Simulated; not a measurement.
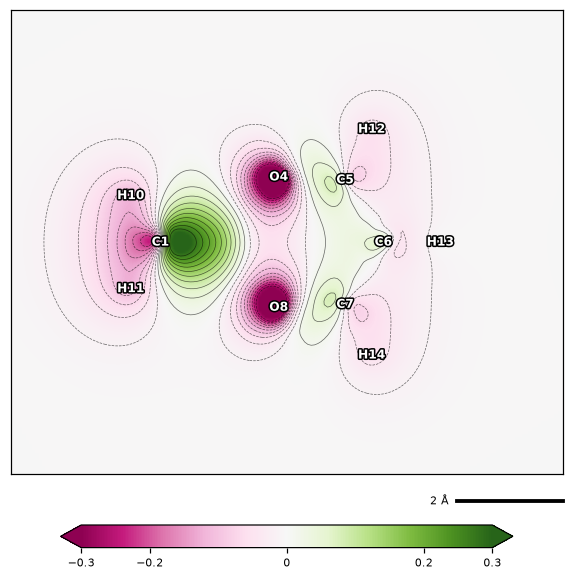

The picture shows: C4H6BFO2 (SMILES C[B-]1(F)OC=CC=[O+]1). The HOMO on the plane of atoms C5, C6 and C7 (values in Å⁻³ᐟ²; the overall sign is arbitrary).

Geometry: PBE0-D4/def2-TZVP.

Method: RKS PBE0-D4/def2-TZVPP.

```yaml
atoms:
  - { symbol: C, position_ang: [-0.2328, -1.8526, -1.1826] }
  - { symbol: B, position_ang: [0.4477, -0.7104, -0.3319] }
  - { symbol: F, position_ang: [1.7983, -0.8227, -0.1003] }
  - { symbol: O, position_ang: [0.2520, 0.6612, -1.0086] }
  - { symbol: C, position_ang: [0.1358, 1.7205, -0.3204] }
  - { symbol: C, position_ang: [-0.0767, 1.7330, 1.0476] }
  - { symbol: C, position_ang: [-0.3038, 0.5103, 1.6560] }
  - { symbol: O, position_ang: [-0.2079, -0.6053, 1.0598] }
  - { symbol: H, position_ang: [-1.3050, -1.6902, -1.3215] }
  - { symbol: H, position_ang: [0.2261, -1.9177, -2.1726] }
  - { symbol: H, position_ang: [-0.1024, -2.8224, -0.6953] }
  - { symbol: H, position_ang: [0.1684, 2.6515, -0.8886] }
  - { symbol: H, position_ang: [-0.1841, 2.6589, 1.5907] }
  - { symbol: H, position_ang: [-0.6287, 0.4565, 2.6963] }
```

**Where does this orbital lie, and at what energy?**

By Hirshfeld shares it lies mainly on C6 (about 30 %), O4 (about 15 %), O8 (about 15 %), C5 (about 10 %), C7 (about 10 %) and C1 (about 5 %). Its energy is −7.91 eV.

The PBE0-D4/def2-TZVPP single point behind this (14 atoms in its input) took 5.5 s on 4 threads of Arm Neoverse V2. Launch command: `dft run in.yaml --threads 4 --pin off --events-out ev --progress --plain --max-ram 11315MiB`. The host was shared with other jobs. The program was a development build.
